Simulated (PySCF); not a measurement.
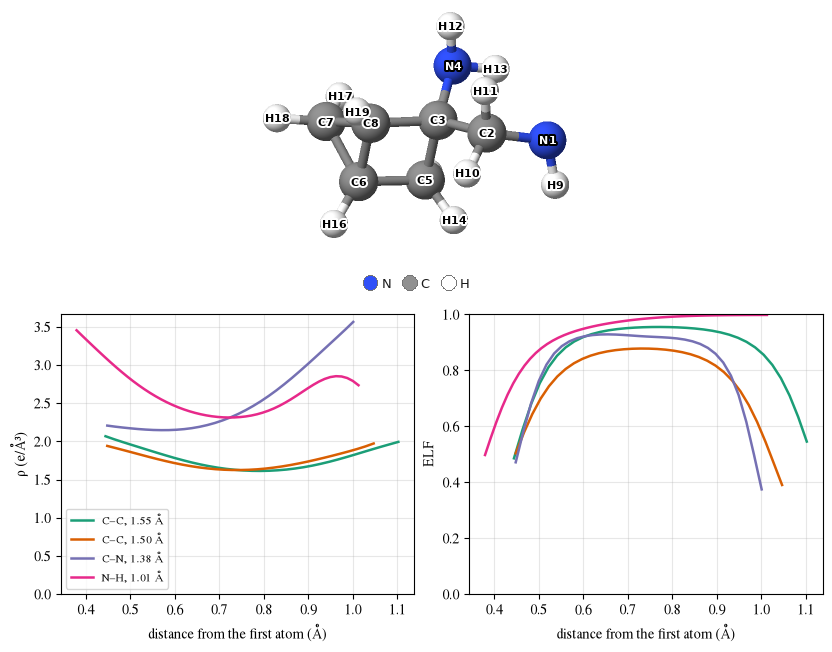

Figure 1: C$_{6}$H$_{11}$N$_{2}$ (doublet). Electron density and ELF along straight lines between neighbouring atoms. The curves leave out the atomic cores. The structure is drawn too.

Geometry: GFN2-xTB.

Theory: PySCF, UKS B3LYP, pcH-1 on C H N, non-relativistic, mean-field spin-orbit, GIAO.

```yaml
atoms:
  - { symbol: N, position_ang: [-1.6741, -2.1552, 0.2256] }
  - { symbol: C, position_ang: [-1.6120, -0.8121, -0.0863] }
  - { symbol: C, position_ang: [-0.2139, -0.1637, 0.3476] }
  - { symbol: N, position_ang: [0.0364, -0.2790, 1.7408] }
  - { symbol: C, position_ang: [0.9485, -0.6149, -0.5675] }
  - { symbol: C, position_ang: [1.0364, 0.8066, -1.1110] }
  - { symbol: C, position_ang: [1.3041, 1.7472, 0.0198] }
  - { symbol: C, position_ang: [-0.0910, 1.2519, -0.2166] }
  - { symbol: H, position_ang: [-1.2115, -2.7263, -0.4791] }
  - { symbol: H, position_ang: [-1.7083, -0.5622, -1.1557] }
  - { symbol: H, position_ang: [-2.3740, -0.2734, 0.4910] }
  - { symbol: H, position_ang: [-0.6473, 0.2213, 2.2953] }
  - { symbol: H, position_ang: [0.0681, -1.2479, 2.0352] }
  - { symbol: H, position_ang: [0.6589, -1.3524, -1.3122] }
  - { symbol: H, position_ang: [1.8318, -0.9657, -0.0361] }
  - { symbol: H, position_ang: [1.2295, 1.0520, -2.1418] }
  - { symbol: H, position_ang: [1.8433, 1.3961, 0.8858] }
  - { symbol: H, position_ang: [1.4888, 2.7794, -0.2378] }
  - { symbol: H, position_ang: [-0.9234, 1.9075, -0.4126] }
```

Q: What can be read from the curves?

A: C–C (1.55 Å): the density is about 1.6 e/Å³ at the midpoint; the ELF peaks at about 0.95 between the atoms: localised, covalent bonding.
C–C (1.50 Å): ρ at the midpoint is about 1.6 e/Å³; the ELF peaks at about 0.90 between the atoms: a covalent bond.
C–N (1.38 Å): the density is about 2.2 e/Å³ at the midpoint; the ELF peaks at about 0.95 between the atoms, as expected for localised, covalent bonding.
N–H (1.01 Å): ρ is about 2.8 e/Å³ halfway; the ELF climbs to about 1 towards the hydrogen, as it does in any bond to H; a covalent bond by its length.

Timing: the PySCF run behind this (19 atoms in its input) took 82 s of wall time on one thread of Arm Neoverse V2, with a peak memory of 1.1 GiB. The host was shared with other jobs.
